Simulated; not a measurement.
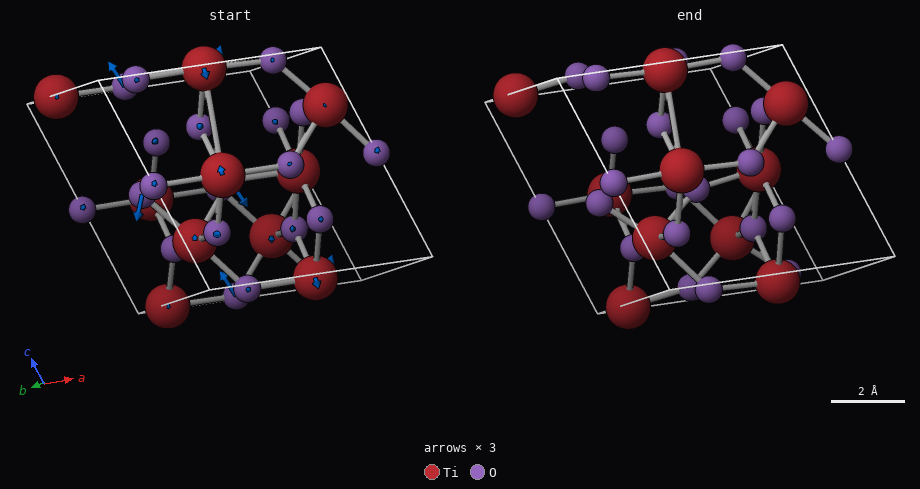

The structure of a crystal of Ti7O16 (a generated structure, set up in P1) (coarse preliminary run) before (left) and after (right) a relaxation, at one scale. The blue arrows give the displacements (the part carried along by the change of the cell is left out), magnified 3 times.

A ball-and-stick model of the cell of the calculation (origin shifted), seen from a free direction.

Case: 1 of 8 Ti atoms taken out at random.

These are results of an electronic-structure code, DFT PBE+U, scalar-relativistic, plane waves, PAW, not measurements. Settings: plane-wave cutoff 420 eV; k-point mesh 2 × 2 × 2; occupations gaussian; smearing width 0.1 eV; mesh shifted by (0.5, 0.5, 0.5); U Ti 4.0 eV; no spin polarisation; cell and atoms relaxed; force threshold 0.04 eV/Å; at most 50 steps.

Question: What changed between the two?

Answer: The atom that moves furthest relative to the cell is an O atom (0.32 Å along [0 −1 −3]). By element the largest moves are O 0.32 Å, Ti 0.12 Å. The volume changes by +2.8 %, with a 6.562 → 6.631 Å (+1.1 %), b 6.562 → 6.611 Å (+0.7 %), c 7.595 → 7.665 Å (+0.9 %), α 115.6° → 115.5°, γ 90.0° → 90.2°. Near-neighbour distances that change, for instance: Ti–Ti 2.996 → 2.817 Å, O–Ti 1.929 → 2.101 Å, O–Ti 2.028 → 1.875 Å, Ti–Ti 3.004 → 3.154 Å. Bond angles that change, for instance: O–Ti–O 81.2° → 100.6°, Ti–O–Ti 129.6° → 148.6°, Ti–O–Ti 130.3° → 148.5°. Within 0.06 Å the space group is P1 at the start and Immm at the end; at a tighter tolerance it can be lower. Over 6 accepted moves (7 points after the start) the energy falls by 62.4 meV per atom. The largest force component goes from 2.3 to 0.02 eV/Å. Pressure: −0.89 GPa at the start and 0.19 GPa at the end. At 1 point the geometry stayed and the basis and grid were re-selected for the new cell (energy shift of 1.6 meV per atom at most each time). The run took 96 s on 4 threads of Intel(R) Xeon(R) Platinum 8259CL CPU @ 2.50GHz (Skylake/Cascade Lake), with other jobs on the host, peak memory 0.92 GiB.

Limits of the set-up: the k-point mesh may be coarse for a cell with partly filled bands.
